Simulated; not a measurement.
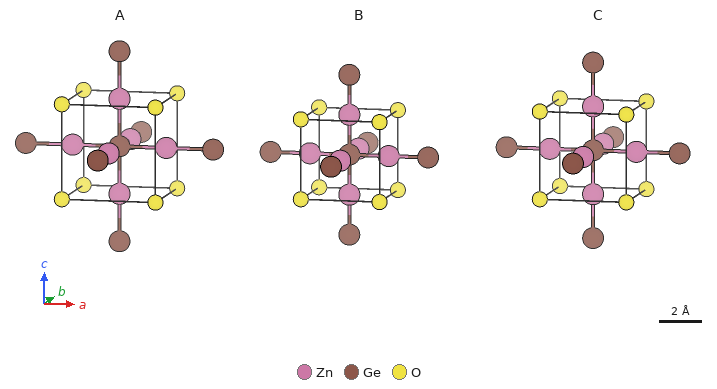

3 geometries from one relaxation of a crystal of Zn3GeO (a generated structure, set up in Pm-3m) (coarse preliminary run), in shuffled order. The picture is a ball-and-stick view of the cell of the calculation, seen slightly off an axis.

These are results of DFT PBE, scalar-relativistic, plane waves, PAW, not measurements. Set-up: plane-wave cutoff 420 eV; k-point mesh 4 × 4 × 4; occupations gaussian; smearing width 0.1 eV; no spin polarisation; cell and atoms relaxed; force threshold 0.04 eV/Å; at most 70 steps.

Q: Put them in the order of the run, from the start to the converged end.

A: B, C, A. They are steps 0, 2, 10, at +1251 meV per atom, +215 meV per atom relative to the last. Over 8 accepted moves (10 points after the start) the energy falls by 1251 meV per atom. All forces vanish by symmetry, so only the cell relaxes. Pressure: 81.41 GPa at the start and 0.03 GPa at the end. At 2 points the geometry stayed and the basis and grid were re-selected for the new cell (energy shift of 80.6 meV per atom at most each time). No atom moves by more than 0.005 Å relative to the cell. Cell: a = b = c 3.935 → 4.678 Å (+18.9 %). Volume +68.0 %. Near-neighbour distances that change, for instance: Ge–Zn 1.967 → 2.339 Å. The space group stays Pm-3m (No. 221).

Limits of the set-up: the k-point mesh may be coarse for a cell with partly filled bands.

Cost: the PBE cell relaxation behind this (5 atoms in its input) needed 45 s of wall time on one thread of Arm Neoverse N1, with a peak memory of 0.38 GiB. The command was `dft run input.yaml --threads 1 --pin off --max-ram 2560MiB --backend cpu --events-out ev --progress --plain --runs-dir out`. The host was shared, and the program was a development build.
